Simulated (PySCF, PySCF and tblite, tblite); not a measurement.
**C₆H₁₀S: a path driven as ring inversion, and NMR exchange**

Aim: the barrier and rate of ring inversion in C₆H₁₀S (`C=C1CCSCC1`), and what it does to NMR lines.

Programs: PySCF 2.14.0 with density-fitted response routines of our own, and tblite 0.8.0. All values are computed, except where a source is named. Atoms count from 0 throughout.

## (1) The starting structure

17 atoms, charge 0, multiplicity 1; geometry from: force field or distance geometry start.

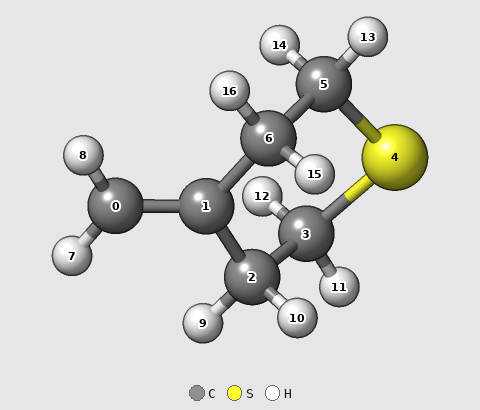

The starting geometry (carbon grey, sulfur yellow, hydrogen white), atoms numbered.

## (2) GFN2-xTB relaxation, start minimum

What the job is given:

```
{"job": {"xc": "GFN2-xTB", "basis": "xTB", "kind": "relax"}, "charge": 0, "multiplicity": 1}
C      1.734100    -1.170400    -0.572300
C      0.723900    -0.529300     0.057200
C      0.878800     0.874400     0.591600
C     -0.168700     1.837800    -0.016400
S     -1.878800     1.302600     0.357700
C     -1.775500    -0.397900    -0.301500
C     -0.612300    -1.179600     0.315200
H      2.692400    -0.685900    -0.738400
H      1.617000    -2.186900    -0.936600
H      1.864900     1.270000     0.368100
H      0.782700     0.863800     1.680900
H     -0.033400     2.830100     0.410500
H     -0.052500     1.908800    -1.084100
H     -2.712700    -0.902600    -0.081900
H     -1.673800    -0.340000    -1.386900
H     -0.765400    -1.285400     1.413700
H     -0.627700    -2.197500    -0.086700
```

On the command line:

```bash
OMP_NUM_THREADS=1 python ens_run.py task.json out
```

One launch serves the whole session.

The log of the run:

```text
step      E/eV     max force
  0    -576.02085    1.412
  1    -576.05265    1.201
  2    -576.07060    0.224
  3    -576.07994    0.324
  4    -576.08846    0.220
  5    -576.09208    0.159
  6    -576.09532    0.147
  7    -576.09683    0.143
  8    -576.09774    0.062
  9    -576.09827    0.049
 10    -576.09876    0.064
 11    -576.09930    0.084
 12    -576.10006    0.075
 13    -576.10107    0.079
 14    -576.10227    0.088
 15    -576.10342    0.081
 16    -576.10427    0.056
 17    -576.10479    0.051
 18    -576.10509    0.047
 19    -576.10533    0.035
 20    -576.10557    0.033
 21    -576.10579    0.028
 22    -576.10594    0.022
 23    -576.10602    0.026
 24    -576.10608    0.026
 25    -576.10615    0.019
 26    -576.10622    0.022
 27    -576.10630    0.028
 28    -576.10639    0.043
 29    -576.10649    0.046
 30    -576.10659    0.034
 31    -576.10666    0.021
 32    -576.10671    0.021
 33    -576.10678    0.030
 34    -576.10690    0.036
 35    -576.10702    0.031
 36    -576.10711    0.020
 37    -576.10715    0.019
 38    -576.10720    0.025
 39    -576.10728    0.029
 40    -576.10739    0.027
 41    -576.10749    0.023
 42    -576.10756    0.021
 43    -576.10763    0.024
 44    -576.10771    0.026
 45    -576.10779    0.022
 46    -576.10785    0.019
 47    -576.10789    0.015
 48    -576.10791    0.013
 49    -576.10793    0.009
 50    -576.10795    0.007
 51    -576.10796    0.007
 52    -576.10797    0.006
 53    -576.10797    0.004
 54    -576.10797    0.002
```

Gain 0.087 eV; displacement 0.08 Å root mean square.

## (3) Relaxed scan, ring torsion 3 driven

What the job is given:

```
{"job": {"xc": "GFN2-xTB", "basis": "xTB", "coordinate": [["t", [3, 4, 5, 6], 1.0]], "kind": "drive"}, "charge": 0, "multiplicity": 1}
C      1.681523    -1.127480    -0.615810
C      0.730356    -0.536200     0.087341
C      0.869692     0.858865     0.627601
C     -0.148996     1.793639    -0.018482
S     -1.849957     1.281277     0.372662
C     -1.727173    -0.401598    -0.306675
C     -0.598180    -1.183078     0.359292
H      2.623780    -0.645687    -0.816113
H      1.562299    -2.122533    -1.010469
H      1.874788     1.239825     0.433900
H      0.703679     0.853282     1.708407
H     -0.048087     2.809671     0.360225
H     -0.040098     1.800014    -1.104432
H     -2.693102    -0.869637    -0.122787
H     -1.564028    -0.319718    -1.382677
H     -0.779988    -1.211011     1.437150
H     -0.603505    -2.207600    -0.019043
```

The log of the run:

```text
point  coordinate     E/eV
  0     44.000     -576.05963
  1     29.900     -575.95168
  2     15.300     -575.84125
  3      0.500     -575.75587
  4    -14.300     -575.72258
  5    -29.200     -575.74561
  6    -43.100     -575.93866
  7    -57.100     -575.94114
```

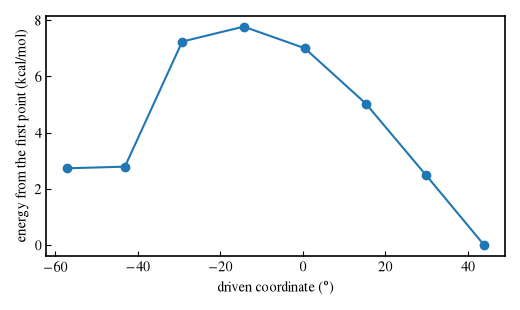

Energy along the scan.

## (4) Relaxed scan, ring torsion 1 driven

What the job is given:

```
{"job": {"xc": "GFN2-xTB", "basis": "xTB", "coordinate": [["t", [1, 2, 3, 4], 1.0]], "kind": "drive"}, "charge": 0, "multiplicity": 1}
C      1.852877    -1.231611     0.094417
C      0.752230    -0.500404     0.038444
C      0.724003     0.942260     0.466084
C     -0.221965     1.768368    -0.388759
S     -1.967958     1.305830    -0.099134
C     -1.740649    -0.467017     0.289643
C     -0.555880    -1.055077    -0.457584
H      2.790555    -0.822275     0.429970
H      1.860503    -2.269224    -0.193085
H      1.729497     1.365286     0.407541
H      0.402835     1.005359     1.511197
H     -0.158835     2.826745    -0.139314
H     -0.004252     1.641566    -1.450349
H     -1.614735    -0.568740     1.368635
H     -2.672256    -0.948755    -0.004207
H     -0.561612    -2.142051    -0.349353
H     -0.664315    -0.831832    -1.524262
```

The log of the run:

```text
point  coordinate     E/eV
  0     56.000     -575.95605
  1     43.000     -575.88338
  2     29.800     -575.80678
  3     16.400     -575.74937
  4      2.800     -575.72862
  5    -10.700     -575.75198
  6    -24.400     -575.87177
  7    -37.600     -575.97884
  8    -50.300     -576.06768
  9    -62.800     -576.10621
```

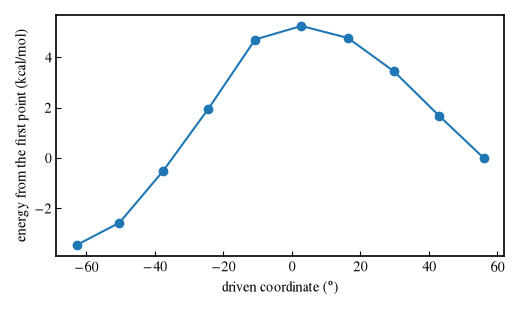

Energy along the scan.

## (5) Nudged elastic band, leg 1

What the job is given:

```
{"job": {"xc": "GFN2-xTB", "basis": "xTB", "kind": "neb"}, "charge": 0, "multiplicity": 1}
C      1.681523    -1.127480    -0.615810
C      0.730356    -0.536200     0.087341
C      0.869692     0.858865     0.627601
C     -0.148996     1.793639    -0.018482
S     -1.849957     1.281277     0.372662
C     -1.727173    -0.401598    -0.306675
C     -0.598180    -1.183078     0.359292
H      2.623780    -0.645687    -0.816113
H      1.562299    -2.122533    -1.010469
H      1.874788     1.239825     0.433900
H      0.703679     0.853282     1.708407
H     -0.048087     2.809671     0.360225
H     -0.040098     1.800014    -1.104432
H     -2.693102    -0.869637    -0.122787
H     -1.564028    -0.319718    -1.382677
H     -0.779988    -1.211011     1.437150
H     -0.603505    -2.207600    -0.019043
```

The log of the run:

```text
image   E - E0 / eV
  0       0.0000
  1       0.2191
  2       0.3772
  3       0.1989
  4       0.1685
  5       0.1592
  6       0.1174
```

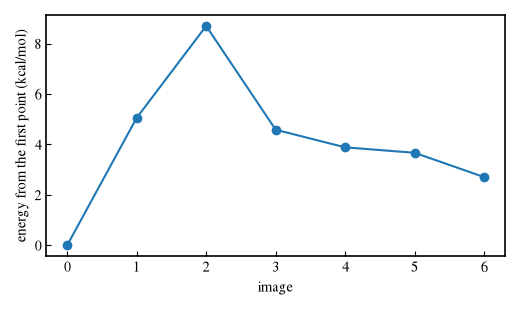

Energy along the band.

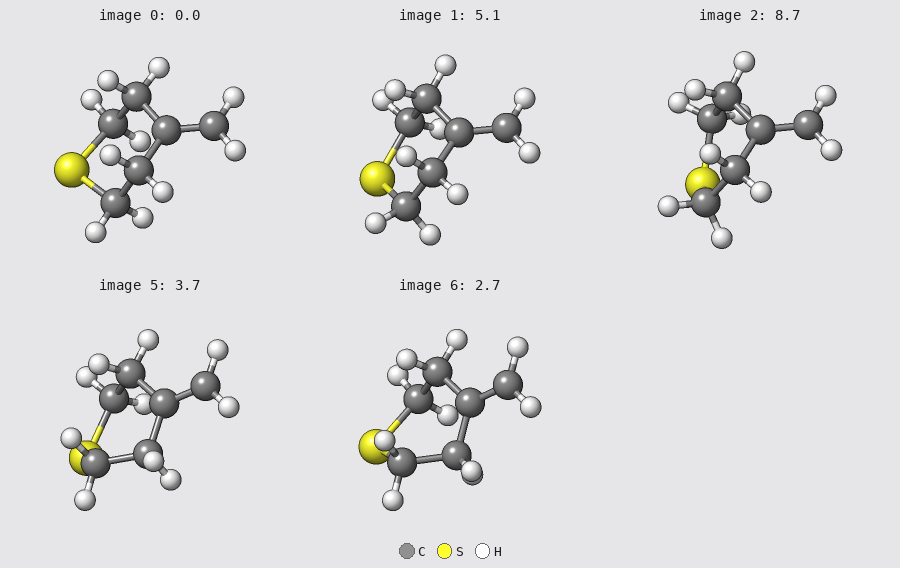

Images along the band, with energies in kcal/mol.

## (6) Saddle search, leg 1

What the job is given:

```
{"job": {"xc": "GFN2-xTB", "basis": "xTB", "kind": "saddle"}, "charge": 0, "multiplicity": 1}
C      1.678281    -1.009951    -0.721797
C      0.718764    -0.526563     0.047415
C      0.788815     0.815568     0.716517
C      0.016595     1.848391    -0.094896
S     -1.521989     1.209416    -0.868625
C     -1.804671    -0.471604    -0.184041
C     -0.571944    -1.244787     0.308048
H      2.597431    -0.474474    -0.889082
H      1.584498    -1.963332    -1.213456
H      1.823428     1.153654     0.803673
H      0.363624     0.744161     1.720745
H     -0.255318     2.710284     0.515146
H      0.612071     2.186762    -0.942937
H     -2.551346    -0.373964     0.604124
H     -2.264809    -0.982932    -1.029685
H     -0.662384    -1.390994     1.389379
H     -0.551045    -2.229634    -0.160528
```

The log of the run:

```text
step      E/eV     max force
  0    -575.73076   0.0588
  1    -575.72532   0.0959
  2    -575.72394   0.2320
  3    -575.72507   0.0565
  4    -575.72626   0.0673
  5    -575.72928   0.0362
  6    -575.73277   0.0320
  7    -575.73548   0.0853
  8    -575.73434   0.0117
  9    -575.73603   0.0291
 10    -575.73733   0.0339
 11    -575.73833   0.0173
 12    -575.73878   0.0462
 13    -575.73869   0.0060
 14    -575.73896   0.0177
 15    -575.73904   0.0085
 16    -575.73905   0.0010
lowest wavenumbers (cm-1): -186.6 41.9 176.3 325.8 358.3 406.4
```

Point group C1; 1 imaginary mode, 187i cm⁻¹, carried by C5, H14, H13, S4. Steps downhill from it reached both ends.

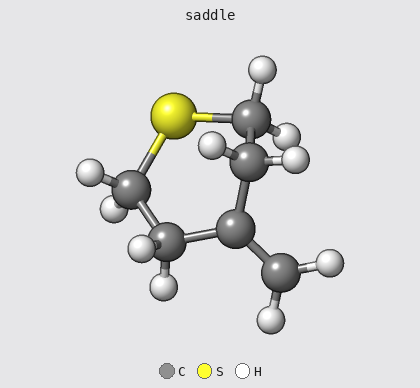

The saddle point.

## (7) Nudged elastic band, leg 2

What the job is given:

```
{"job": {"xc": "GFN2-xTB", "basis": "xTB", "kind": "neb"}, "charge": 0, "multiplicity": 1}
C      1.852877    -1.231611     0.094417
C      0.752230    -0.500404     0.038444
C      0.724003     0.942260     0.466084
C     -0.221965     1.768368    -0.388759
S     -1.967958     1.305830    -0.099134
C     -1.740649    -0.467017     0.289643
C     -0.555880    -1.055077    -0.457584
H      2.790555    -0.822275     0.429970
H      1.860503    -2.269224    -0.193085
H      1.729497     1.365286     0.407541
H      0.402835     1.005359     1.511197
H     -0.158835     2.826745    -0.139314
H     -0.004252     1.641566    -1.450349
H     -1.614735    -0.568740     1.368635
H     -2.672256    -0.948755    -0.004207
H     -0.561612    -2.142051    -0.349353
H     -0.664315    -0.831832    -1.524262
```

The log of the run:

```text
image   E - E0 / eV
  0       0.0000
  1       0.1300
  2       0.2601
  3       0.1694
  4       0.0356
  5      -0.0656
  6      -0.1174
```

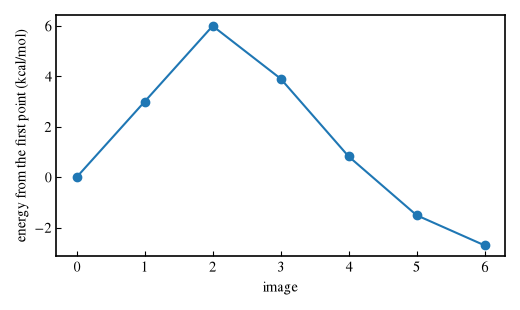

Energy along the band.

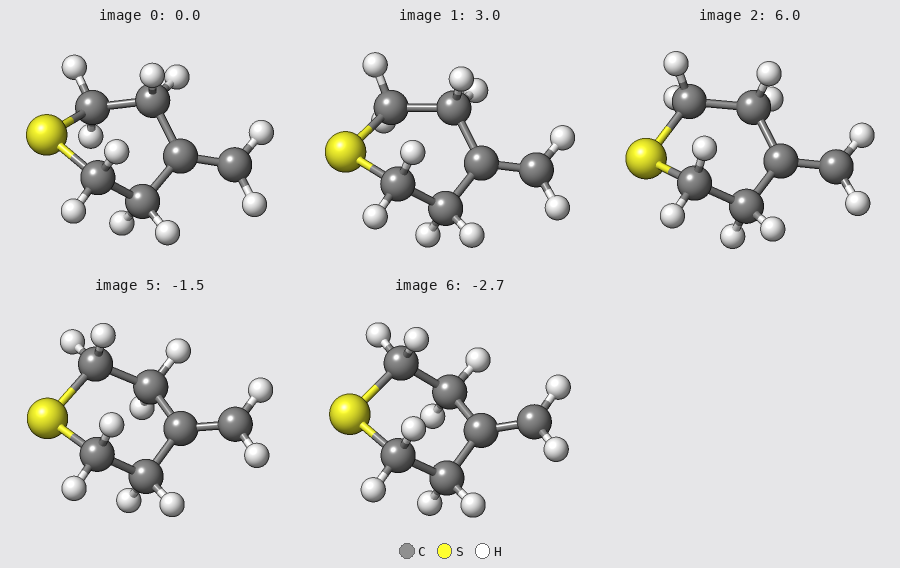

Images along the band, with energies in kcal/mol.

## (8) Saddle search, leg 2

What the job is given:

```
{"job": {"xc": "GFN2-xTB", "basis": "xTB", "kind": "saddle"}, "charge": 0, "multiplicity": 1}
C      1.822413    -1.296829     0.181942
C      0.740568    -0.555327    -0.004613
C      0.832456     0.940477     0.216720
C     -0.317131     1.879798    -0.179137
S     -1.870377     1.133682    -0.784576
C     -1.764553    -0.430583     0.127589
C     -0.561858    -1.198346    -0.388432
H      2.771872    -0.864648     0.449376
H      1.799779    -2.367359     0.073393
H      1.734386     1.285994    -0.294804
H      1.014891     1.079073     1.287270
H     -0.596376     2.498176     0.675752
H     -0.012043     2.542072    -0.988374
H     -1.690678    -0.214627     1.193865
H     -2.693292    -0.962554    -0.071615
H     -0.579252    -2.224635    -0.013599
H     -0.630805    -1.244365    -1.480757
```

The log of the run:

```text
step      E/eV     max force
  0    -575.73051   0.0153
  1    -575.73376   0.0776
  2    -575.73077   0.0211
  3    -575.73260   0.0197
  4    -575.73549   0.0347
  5    -575.73864   0.0377
  6    -575.74204   0.0244
  7    -575.74671   0.0630
  8    -575.74399   0.0156
  9    -575.74673   0.0260
 10    -575.74950   0.0298
 11    -575.75230   0.0206
 12    -575.75607   0.0450
 13    -575.75386   0.0157
 14    -575.75600   0.0212
 15    -575.75809   0.0228
 16    -575.76014   0.0166
 17    -575.76284   0.0320
 18    -575.76538   0.0340
 19    -575.76772   0.0331
 20    -575.77053   0.0526
 21    -575.77306   0.0320
 22    -575.77518   0.0977
 23    -575.77425   0.0120
 24    -575.77558   0.0324
 25    -575.77483   0.0091
 26    -575.77558   0.0090
 27    -575.77646   0.0203
 28    -575.77719   0.0216
 29    -575.77778   0.0188
 30    -575.77833   0.0293
 31    -575.77875   0.0168
 32    -575.77886   0.0137
 33    -575.77891   0.0065
 34    -575.77892   0.0030
lowest wavenumbers (cm-1): -93.7 49.1 247.1 337.1 361.2 418.2
```

Point group Cs; 1 imaginary mode, 94i cm⁻¹, carried by C0, C2, C6, S4. It was not shown to link both ends.

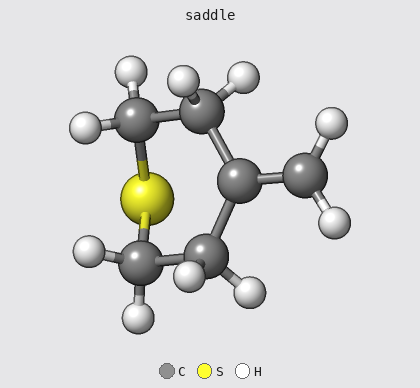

The saddle point.

## (9) Saddle search, leg 2

What the job is given:

```
{"job": {"xc": "GFN2-xTB", "basis": "xTB", "kind": "saddle"}, "charge": 0, "multiplicity": 1}
C      1.822957    -1.297299     0.194142
C      0.742399    -0.555773    -0.001680
C      0.836712     0.942748     0.200612
C     -0.325512     1.876059    -0.172217
S     -1.866470     1.126293    -0.797778
C     -1.762858    -0.430481     0.125070
C     -0.559352    -1.198430    -0.387156
H      2.772844    -0.866452     0.462177
H      1.800007    -2.368282     0.092037
H      1.721648     1.285122    -0.340947
H      1.049039     1.095523     1.263538
H     -0.615838     2.466948     0.697822
H     -0.031248     2.564106    -0.963652
H     -1.687469    -0.209237     1.189814
H     -2.690502    -0.965241    -0.069692
H     -0.580329    -2.224274    -0.012730
H     -0.626028    -1.241328    -1.479360
```

The log of the run:

```text
step      E/eV     max force
  0    -575.72862   0.0291
  1    -575.73365   0.0572
  2    -575.73080   0.0162
  3    -575.73355   0.0289
  4    -575.73651   0.0386
  5    -575.73974   0.0416
  6    -575.74322   0.0253
  7    -575.74793   0.0640
  8    -575.74519   0.0164
  9    -575.74794   0.0269
 10    -575.75072   0.0296
 11    -575.75352   0.0206
 12    -575.75724   0.0460
 13    -575.75506   0.0157
 14    -575.75718   0.0212
 15    -575.75924   0.0228
 16    -575.76125   0.0166
 17    -575.76388   0.0310
 18    -575.76634   0.0341
 19    -575.76859   0.0331
 20    -575.77127   0.0517
 21    -575.77366   0.0320
 22    -575.77561   0.0972
 23    -575.77478   0.0120
 24    -575.77601   0.0314
 25    -575.77533   0.0091
 26    -575.77601   0.0080
 27    -575.77682   0.0193
 28    -575.77748   0.0210
 29    -575.77801   0.0179
 30    -575.77848   0.0276
 31    -575.77882   0.0159
 32    -575.77889   0.0081
 33    -575.77892   0.0044
 34    -575.77892   0.0010
lowest wavenumbers (cm-1): -93.8 48.2 247.0 337.1 361.2 418.1
```

Point group Cs; 1 imaginary mode, 94i cm⁻¹, carried by C0, C2, C6, S4. It was not shown to link both ends.

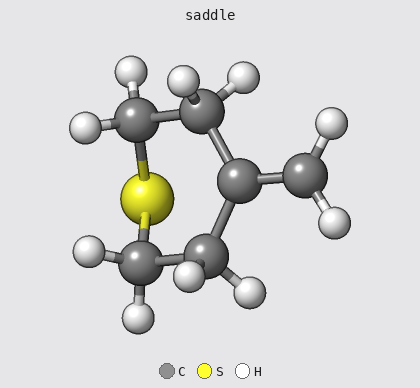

The saddle point.

## (10) Shieldings, start: PBE0/pcSseg-1

What the job is given:

```
{"job": {"kind": "nmr", "xc": "PBE0", "basis": "pcSseg-1", "pop": false}, "charge": 0, "multiplicity": 1}
C      1.681523    -1.127480    -0.615810
C      0.730356    -0.536200     0.087341
C      0.869692     0.858865     0.627601
C     -0.148996     1.793639    -0.018482
S     -1.849957     1.281277     0.372662
C     -1.727173    -0.401598    -0.306675
C     -0.598180    -1.183078     0.359292
H      2.623780    -0.645687    -0.816113
H      1.562299    -2.122533    -1.010469
H      1.874788     1.239825     0.433900
H      0.703679     0.853282     1.708407
H     -0.048087     2.809671     0.360225
H     -0.040098     1.800014    -1.104432
H     -2.693102    -0.869637    -0.122787
H     -1.564028    -0.319718    -1.382677
H     -0.779988    -1.211011     1.437150
H     -0.603505    -2.207600    -0.019043
```

The log of the run:

```text
coarse grid: 14344 points
cycle   1  E = -632.2781212364  dE =  8.403e-01  |g| = 3.479e-01  |ddm| = 3.747e+00
cycle   2  E = -632.2845783963  dE = -6.457e-03  |g| = 3.290e-01  |ddm| = 7.079e-01
cycle   3  E = -632.3133105297  dE = -2.873e-02  |g| = 3.705e-02  |ddm| = 3.491e-01
cycle   4  E = -632.3136280616  dE = -3.175e-04  |g| = 1.543e-02  |ddm| = 7.796e-02
cycle   5  E = -632.3136845613  dE = -5.650e-05  |g| = 5.233e-03  |ddm| = 2.669e-02
cycle   6  E = -632.3136902692  dE = -5.708e-06  |g| = 1.569e-03  |ddm| = 5.506e-03
final grid: 132720 points
cycle   7  E = -632.3610990519  dE = -5.863e-05  |g| = 8.653e-03  |ddm| = 4.164e-02
cycle   8  E = -632.3610912101  dE =  7.842e-06  |g| = 1.027e-02  |ddm| = 1.775e-02
cycle   9  E = -632.3611181119  dE = -2.690e-05  |g| = 9.441e-04  |ddm| = 1.075e-02
cycle  10  E = -632.3611183172  dE = -2.052e-07  |g| = 3.361e-04  |ddm| = 1.398e-03
cycle  11  E = -632.3611183423  dE = -2.510e-08  |g| = 1.164e-04  |ddm| = 3.443e-04
cycle  12  E = -632.3611183454  dE = -3.156e-09  |g| = 3.974e-05  |ddm| = 1.398e-04
cycle  13  E = -632.3611183458  dE = -3.956e-10  |g| = 4.252e-06  |ddm| = 4.626e-05
converged SCF energy = -632.3611183458

GIAO shielding tensors (ppm)
atom      isotropic    diamagn.    paramagn.     s11        s22        s33       span
  0 C       71.797     251.859    -180.062    -27.093    100.584    141.899    168.992
  1 C       29.440     261.311    -231.871    -95.952     17.976    166.297    262.248
  2 C      144.438     245.390    -100.952    142.902    143.236    147.175      4.274
  3 C      147.144     248.528    -101.384    137.913    146.687    156.833     18.920
  4 S      495.169    1054.759    -559.590    372.070    493.615    619.822    247.752
  5 C      147.150     248.521    -101.371    137.920    146.692    156.838     18.917
  6 C      144.453     245.391    -100.937    142.927    143.253    147.180      4.253
  7 H       26.689      31.099      -4.410     23.595     25.279     31.192      7.597
  8 H       26.689      31.099      -4.411     23.595     25.279     31.191      7.596
  9 H       29.215      30.971      -1.756     25.023     27.625     34.995      9.972
 10 H       29.330      29.480      -0.150     26.635     27.377     33.977      7.342
 11 H       29.133      29.185      -0.052     23.677     27.255     36.468     12.791
 12 H       29.062      30.122      -1.060     24.065     28.266     34.854     10.789
 13 H       29.134      29.185      -0.051     23.677     27.256     36.469     12.792
 14 H       29.062      30.122      -1.059     24.065     28.267     34.855     10.790
 15 H       29.332      29.481      -0.150     26.638     27.378     33.980      7.342
 16 H       29.215      30.971      -1.756     25.023     27.626     34.997      9.974
```

Wall time 20 s (1 thread of AMD EPYC 7B13, shared host); peak memory 0.81 GiB.

This run: HOMO -6.33 eV, LUMO 0.29 eV; dipole 1.34 D.

(Continued in part 2 of 2.)
